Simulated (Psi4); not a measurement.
Run report: CH3P, single-point calculation

System: CH3P (phosphethene), SMILES C=P.
Method: MP2-F12/aug-cc-pVDZ, RHF (Psi4 1.11).

The geometry comes from this level: GFN2-xTB (4 decimals).

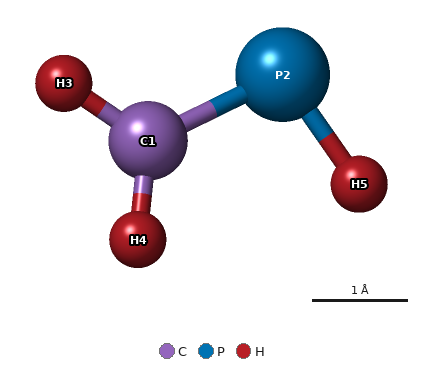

**Figure 1.** The input geometry (ball-and-stick view, seen at a tilt; atoms are numbered from 1 in the order of the input). Bond lengths as drawn: C–H 1.08 Å, C–P 1.66 Å and H–P 1.41 Å.

### The input (calc.py)
```python
import psi4
from rdkit import Chem

psi4.set_memory(1600000000)
psi4.set_num_threads(1)
psi4.core.set_output_file('output.dat', False)

rd = Chem.SDMolSupplier('ch3p.sdf', removeHs=False, sanitize=False)[0]
xyz = rd.GetConformer().GetPositions()
atoms = '\n'.join(f'{a.GetSymbol()} {x:.4f} {y:.4f} {z:.4f}' for a, (x, y, z) in zip(rd.GetAtoms(), xyz))
m = psi4.geometry('0 1\n' + atoms + '')

psi4.set_options({
    'basis': 'aug-cc-pVDZ',
    'scf_type': 'df',
    'freeze_core': True,
})

E, wfn = psi4.energy('mp2-f12', return_wfn=True)
print(f'total energy {E:.8f} hartree = {E * 27.211386:.5f} eV')
for k, v in sorted(psi4.core.scalar_variables().items()):
    print(f'{k:45s} {v:18.10f}')
```

### File ch3p.sdf
```

     RDKit          3D

  5  4  0  0  0  0  0  0  0  0999 V2000
   -0.2155   -0.4928    0.0910 C   0  0  0  0  0  0  0  0  0  0  0  0
    0.7452    0.7767    0.5714 P   0  0  0  0  0  0  0  0  0  0  0  0
   -0.3195   -1.3555    0.7292 H   0  0  0  0  0  0  0  0  0  0  0  0
   -0.7609   -0.5268   -0.8368 H   0  0  0  0  0  0  0  0  0  0  0  0
    0.5505    1.5984   -0.5548 H   0  0  0  0  0  0  0  0  0  0  0  0
  2  1  2  0
  3  1  1  0
  4  1  1  0
  5  2  1  0
M  END
$$$$
```

Machine: 1 thread of AMD EPYC (Zen 3), 24 GiB of memory available, shared host.

Command:
```bash
python calc.py
```

### What the program printed
```
=> Loading Basis Set <=

    Name: AUG-CC-PVDZ
    Role: ORBITAL
    Keyword: BASIS

         ---------------------------------------------------------
                                   SCF
                              RHF Reference
                        1 Threads,   1525 MiB Core
         ---------------------------------------------------------

  ==> Geometry <==

    Molecular point group: c1
    Full point group: C1

    Geometry (in Angstrom), charge = 0, multiplicity = 1:

       Center              X                  Y                   Z               Mass
    ------------   -----------------  -----------------  -----------------  -----------------
         C           -0.649473912724    -0.881032001426    -0.302998106170    12.000000000000
         P            0.311226087276     0.388467998574     0.177401893830    30.973761998420
         H           -0.753473912724    -1.743732001426     0.335201893830     1.007825032230
         H           -1.194873912724    -0.915032001426    -1.230798106170     1.007825032230
         H            0.116526087276     1.210167998574    -0.948798106170     1.007825032230

  Running in c1 symmetry.

  Rotational constants: A =      4.73495  B =      0.55229  C =      0.49460 [cm^-1]
  Rotational constants: A = 141950.13462  B =  16557.24628  C =  14827.72198 [MHz]
  Nuclear repulsion =   48.777920518966475

  Charge       = 0
  Multiplicity = 1
  Electrons    = 24
  Nalpha       = 12
  Nbeta        = 12

  ==> Algorithm <==

  SCF Algorithm Type is DF.
  DIIS enabled.
  MOM disabled.
  Fractional occupation disabled.
  Guess Type is SAD.
  Energy threshold   = 1.00e-08
  Density threshold  = 1.00e-08
  Integral threshold = 1.00e-12

  ==> Primary Basis <==

  Basis Set: AUG-CC-PVDZ
    Blend: AUG-CC-PVDZ
    Number of shells: 35
    Number of basis functions: 77
    Number of Cartesian functions: 81
    Spherical Harmonics?: true
    Max angular momentum: 2

   => Loading Basis Set <=

    Name: (AUG-CC-PVDZ AUX)
    Role: RIFIT
    Keyword: DF_BASIS_F12

  ==> Integral Setup <==

  DFHelper Memory: AOs need 0.012 GiB; user supplied 1.118 GiB.
  SCF_SUBTYPE=INCORE selected. In-core MEM_DF algorithm will be used.
  Using in-core AOs.

  ==> MemDFJK: Density-Fitted J/K Matrices <==

    J tasked:                   Yes
    K tasked:                   Yes
    wK tasked:                   No
    Memory [MiB]:              1144
    Algorithm:                 Core
    Schwarz Cutoff:           1E-12
    Mask sparsity (%):       0.0000
    Fitting Condition:        1E-10

   => Auxiliary Basis Set <=

  Basis Set: (AUG-CC-PVDZ AUX)
    Blend: AUG-CC-PVDZ-RI
    Number of shells: 77
    Number of basis functions: 233
    Number of Cartesian functions: 271
    Spherical Harmonics?: true
    Max angular momentum: 3

  Minimum eigenvalue in the overlap matrix is 3.9267137511E-04.
  Reciprocal condition number of the overlap matrix is 4.9203120048E-05.
    Using symmetric orthogonalization.

  ==> Pre-Iterations <==

  SCF Guess: Superposition of Atomic Densities via on-the-fly atomic UHF (no occupation information).

   -------------------------
    Irrep   Nso     Nmo
   -------------------------
     A         77      77
   -------------------------
    Total      77      77
   -------------------------

  ==> Iterations <==

                           Total Energy        Delta E     RMS |[F,P]|

   @DF-RHF iter SAD:  -379.72194513488262   -3.79722e+02   0.00000e+00
   @DF-RHF iter   1:  -380.24909510666913   -5.27150e-01   4.23854e-03 ADIIS/DIIS
   @DF-RHF iter   2:  -380.29852611911548   -4.94310e-02   2.62687e-03 ADIIS/DIIS
   @DF-RHF iter   3:  -380.32179695314659   -2.32708e-02   4.11697e-04 ADIIS/DIIS
   @DF-RHF iter   4:  -380.32324903852520   -1.45209e-03   1.47536e-04 ADIIS/DIIS
   @DF-RHF iter   5:  -380.32340274507840   -1.53707e-04   5.33899e-05 DIIS
   @DF-RHF iter   6:  -380.32344018318520   -3.74381e-05   1.89422e-05 DIIS
   @DF-RHF iter   7:  -380.32344554116696   -5.35798e-06   4.23528e-06 DIIS
   @DF-RHF iter   8:  -380.32344580541906   -2.64252e-07   6.79329e-07 DIIS
   @DF-RHF iter   9:  -380.32344581069435   -5.27530e-09   1.24567e-07 DIIS
   @DF-RHF iter  10:  -380.32344581090234   -2.07990e-10   2.67079e-08 DIIS
   @DF-RHF iter  11:  -380.32344581091240   -1.00613e-11   5.20605e-09 DIIS
  Energy and wave function converged.

  ==> Post-Iterations <==

    Orbital Energies [Eh]
    ---------------------

    Doubly Occupied:

       1A    -79.965292     2A    -11.268794     3A     -7.495518
       4A     -5.386425     5A     -5.385602     6A     -5.384813
       7A     -0.986840     8A     -0.758313     9A     -0.619090
      10A     -0.526206    11A     -0.398166    12A     -0.362698

    Virtual:

      13A      0.037464    14A      0.049878    15A      0.051025
      16A      0.057334    17A      0.092816    18A      0.111490
      19A      0.111510    20A      0.157259    21A      0.159937
      22A      0.168128    23A      0.183066    24A      0.203349
      25A      0.211666    26A      0.264046    27A      0.274469
      28A      0.286909    29A      0.320558    30A      0.382597
      31A      0.398615    32A      0.413484    33A      0.420078
      34A      0.444059    35A      0.470305    36A      0.523147
      37A      0.524548    38A      0.533985    39A      0.548356
      40A      0.553080    41A      0.560938    42A      0.595643
      43A      0.610639    44A      0.636875    45A      0.646567
      46A      0.658262    47A      0.689135    48A      0.759677
      49A      0.850977    50A      0.870033    51A      0.921357
      52A      0.963199    53A      0.977833    54A      1.027435
      55A      1.032368    56A      1.052691    57A      1.146459
      58A      1.227839    59A      1.291711    60A      1.356921
      61A      1.515729    62A      1.552738    63A      1.582798
      64A      1.709972    65A      1.802068    66A      1.912845
      67A      1.950409    68A      1.977204    69A      2.014015
      70A      2.145607    71A      2.197787    72A      2.253176
      73A      2.295843    74A      2.387590    75A      2.607205
      76A      2.863021    77A      2.974695

    Final Occupation by Irrep:
              A
    DOCC [    12 ]
    NA   [    12 ]
    NB   [    12 ]

  @DF-RHF Final Energy:  -380.32344581091240

   => Energetics <=

    Nuclear Repulsion Energy =             48.7779205189664751
    One-Electron Energy =                -621.1272190914842213
    Two-Electron Energy =                 192.0258527616054494
    Total Energy =                       -380.3234458109123466

Computation Completed

Properties will be evaluated at   0.000000,   0.000000,   0.000000 [a0]

Properties computed using the SCF density matrix

 Multipole Moments:

 ------------------------------------------------------------------------------------
     Multipole            Electronic (a.u.)      Nuclear  (a.u.)        Total (a.u.)
 ------------------------------------------------------------------------------------

 L = 1.  Multiply by 2.5417464519 to convert [e a0] to [Debye]
 Dipole X            :          1.7381505           -2.0036273           -0.2654768
 Dipole Y            :          1.5446264           -1.7154330           -0.1708066
 Dipole Z            :          1.5874233           -1.8922859           -0.3048625
 Magnitude           :                                                    0.4388553

 ------------------------------------------------------------------------------------

	total time  =          1 seconds =       0.02 minutes

  //>>>>>>>>>>>>>>>>>>>>>>>>>>>>>>>>>>>//
  //               DFMP2               //
  //<<<<<<<<<<<<<<<<<<<<<<<<<<<<<<<<<<<//

   => Loading Basis Set <=

    Name: (AUG-CC-PVDZ AUX)
    Role: RIFIT
    Keyword: DF_BASIS_F12

	 --------------------------------------------------------
	                          DF-MP2
	      2nd-Order Density-Fitted Moller-Plesset Theory
	              RMP2 Wavefunction,   1 Threads

	 --------------------------------------------------------

   => Auxiliary Basis Set <=

  Basis Set: (AUG-CC-PVDZ AUX)
    Blend: AUG-CC-PVDZ-RI
    Number of shells: 77
    Number of basis functions: 233
    Number of Cartesian functions: 271
    Spherical Harmonics?: true
    Max angular momentum: 3

	 --------------------------------------------------------
	                 NBF =    77, NAUX =   233
	 --------------------------------------------------------
	   CLASS    FOCC     OCC    AOCC    AVIR     VIR    FVIR
	   PAIRS       6      12       6      65      65       0
	 --------------------------------------------------------

	-----------------------------------------------------------
	 ==================> DF-MP2 Energies <====================
	-----------------------------------------------------------
	 Reference Energy          =    -380.3234458109124034 [Eh]
	 Singles Energy            =      -0.0000000000000000 [Eh]
	 Same-Spin Energy          =      -0.0597828202088670 [Eh]
	 Opposite-Spin Energy      =      -0.2094929220935183 [Eh]
	 Correlation Energy        =      -0.2692757423023853 [Eh]
	 Total Energy              =    -380.5927215532148011 [Eh]
	-----------------------------------------------------------
	 ================> DF-SCS-MP2 Energies <==================
	-----------------------------------------------------------
	 SCS Same-Spin Scale       =       0.3333333333333333 [-]
	 SCS Opposite-Spin Scale   =       1.2000000000000000 [-]
	 SCS Same-Spin Energy      =      -0.0199276067362890 [Eh]
	 SCS Opposite-Spin Energy  =      -0.2513915065122220 [Eh]
	 SCS Correlation Energy    =      -0.2713191132485110 [Eh]
	 SCS Total Energy          =    -380.5947649241609270 [Eh]
	-----------------------------------------------------------

	total time  =          0 seconds =       0.00 minutes

  //>>>>>>>>>>>>>>>>>>>>>>>>>>>>>>>>>>>//
  //              MP2-F12              //
  //<<<<<<<<<<<<<<<<<<<<<<<<<<<<<<<<<<<//

 -----------------------------------------------------------
                      DF-MP2-F12/3C(FIX)
             Density-Fitted Explicitly Correlated
               2nd Order Moeller-Plesset Theory
                RMP2 Wavefunction,  1 Threads

 -----------------------------------------------------------

 Using DF INCORE algorithm

 ===> Forming the OBS and CABS <===

  Orbital Basis Set (OBS)
  Basis Set: AUG-CC-PVDZ
    Blend: AUG-CC-PVDZ
    Number of shells: 35
    Number of basis functions: 77
    Number of Cartesian functions: 81
    Spherical Harmonics?: true
    Max angular momentum: 2

  Complementary Auxiliary Basis Set (CABS)
    Orthogonalizing basis for space RIBS.
    0 linear dependencies will be 'removed'.
    Projecting out 'ALL' from 'RIBS' to obtain space 'CABS'
    0 linear dependencies will be 'removed'.
        Orbital space before projecting out:    (n = 1): 282
        Orbital space after projecting out:     (n = 1): 205

  Basis Set: CABS
    Blend: AUG-CC-PVDZ + AUG-CC-PVDZ-OPTRI
    Number of shells: 94
    Number of basis functions: 282
    Number of Cartesian functions: 330
    Spherical Harmonics?: true
    Max angular momentum: 4

  Auxiliary Basis Set
  Basis Set: (AUG-CC-PVDZ AUX)
    Blend: AUG-CC-PVDZ-RI
    Number of shells: 77
    Number of basis functions: 233
    Number of Cartesian functions: 271
    Spherical Harmonics?: true
    Max angular momentum: 3

  Frozen Core Orbitals:   6

  ----------------------------------------
      NOCC   NOBS   NCABS    NRI   NAUX
  ----------------------------------------
        12     77     205    282    233
  ----------------------------------------

 ===> Forming the Integrals <===
 No screening will be used to compute integrals
   Fock Matrix
   One-Electron Integrals
     Forming J
     Forming K

 ===> Forming the F12 Intermediate Tensors <===
   [J_AB]^(-1)
   V Intermediate
   X Intermediate
   C Intermediate
   B Intermediate

 ===> Computing F12/3C(FIX) Energy Correction <===

  i   j  |     E_F12(Singlet)     E_F12(Triplet)            E_F12
 ----------------------------------------------------------------------
  7   7  |    -0.002767923833     0.000000000000      -0.002767923833
  7   8  |    -0.003110537683    -0.000422311499      -0.003532849182
  7   9  |    -0.004577635855    -0.000921470156      -0.005499106011
  7  10  |    -0.005078416499    -0.000803932081      -0.005882348580
  7  11  |    -0.001949976563    -0.000553275611      -0.002503252174
  7  12  |    -0.004302488447    -0.001314657096      -0.005617145543
  8   8  |    -0.002455341616     0.000000000000      -0.002455341616
  8   9  |    -0.003126956424    -0.000735291778      -0.003862248202
  8  10  |    -0.004490075883    -0.000621269506      -0.005111345390
  8  11  |    -0.003210352870    -0.000605533212      -0.003815886082
  8  12  |    -0.002506100647    -0.001031483387      -0.003537584035
  9   9  |    -0.003748338705     0.000000000000      -0.003748338705
  9  10  |    -0.002467141288    -0.001120786678      -0.003587927966
  9  11  |    -0.001457580150    -0.000357088782      -0.001814668932
  9  12  |    -0.001879516637    -0.001356304738      -0.003235821375
 10  10  |    -0.003660439754     0.000000000000      -0.003660439754
 10  11  |    -0.002234854619    -0.000965167444      -0.003200022063
 10  12  |    -0.002535640670    -0.001574789489      -0.004110430159
 11  11  |    -0.004680649299     0.000000000000      -0.004680649299
 11  12  |    -0.002183327533    -0.001095188362      -0.003278515896
 12  12  |    -0.003762820289     0.000000000000      -0.003762820289

 ===> DF-MP2-F12/3C(FIX) Energies <===

     RHF Reference Energy:              -380.323445810912
     CABS Singles Correction:            -0.017517518761
     CABS-corrected Reference Energy:   -380.340963329673
     MP2 Correlation Energy:             -0.269275742302
     F12/3C(FIX) Correction Energy:      -0.079664665084
     MP2-F12/3C(FIX) Correlation Energy: -0.348940407387
  Total DF-MP2-F12/3C(FIX) Energy:      -380.689903737060

	total time  =          9 seconds =       0.15 minutes
```

### Standard output
```
total energy -380.68990374 hartree = -10359.09992 eV
CURRENT CORRELATION ENERGY                         -0.3489404074
CURRENT ENERGY                                   -380.6899037371
CURRENT REFERENCE ENERGY                         -380.3409633297
CUSTOM SCS-MP2 CORRELATION ENERGY                  -0.2713191132
CUSTOM SCS-MP2 TOTAL ENERGY                      -380.5947649242
DD SOLVATION ENERGY                                 0.0000000000
F12 CABS CORRECTION ENERGY                         -0.0175175188
HF KINETIC ENERGY                                 380.2196274485
HF POTENTIAL ENERGY                              -760.5430732594
HF TOTAL ENERGY                                  -380.3234458109
HF VIRIAL RATIO                                     2.0002730484
HF-CABS TOTAL ENERGY                             -380.3409633297
MP2 CORRELATION ENERGY                             -0.2692757423
MP2 DOUBLES ENERGY                                 -0.2692757423
MP2 OPPOSITE-SPIN CORRELATION ENERGY               -0.2094929221
MP2 SAME-SPIN CORRELATION ENERGY                   -0.0597828202
MP2 SINGLES ENERGY                                 -0.0000000000
MP2 TOTAL ENERGY                                 -380.5927215532
MP2-F12 CORRECTION ENERGY                          -0.0796646651
MP2-F12 CORRELATION ENERGY                         -0.3489404074
MP2-F12 DOUBLES ENERGY                             -0.3489404074
MP2-F12 OPPOSITE-SPIN CORRELATION ENERGY           -0.2756790374
MP2-F12 SAME-SPIN CORRELATION ENERGY               -0.0732613700
MP2-F12 SINGLES ENERGY                              0.0000000000
MP2-F12 TOTAL ENERGY                             -380.6899037371
NUCLEAR REPULSION ENERGY                           48.7779205190
ONE-ELECTRON ENERGY                              -621.1272190915
PCM POLARIZATION ENERGY                             0.0000000000
PE ENERGY                                           0.0000000000
SCF ITERATION ENERGY                             -380.3234458109
SCF ITERATIONS                                     11.0000000000
SCF TOTAL ENERGY                                 -380.3234458109
SCS-MP2 CORRELATION ENERGY                         -0.2713191132
SCS-MP2 TOTAL ENERGY                             -380.5947649242
TWO-ELECTRON ENERGY                               192.0258527616
```

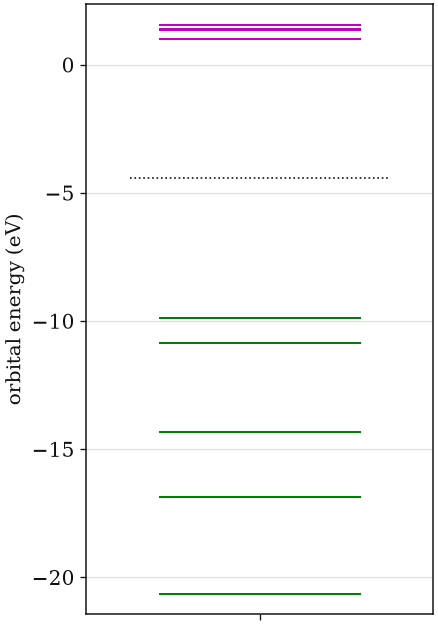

**Figure 2.** Orbital energies near the frontier (SCF reference); the dotted line parts filled from empty levels, and levels within 0.02 eV of each other stand side by side. Highest filled −9.87 eV, lowest empty 1.02 eV, 10.89 eV apart.

### Summary

| quantity | value |
| --- | --- |
| outcome | converged |
| total energy | −380.689904 hartree |
| SCF energy | −380.323446 hartree |
| MP2 energy | −380.592722 hartree |
| correlation energy | −0.348940 hartree |
| basis functions | 77 |
| HOMO of the SCF reference | −9.87 eV |
| LUMO of the SCF reference | 1.02 eV |
| wall time | 11 s |
| peak memory | 0.91 GiB |
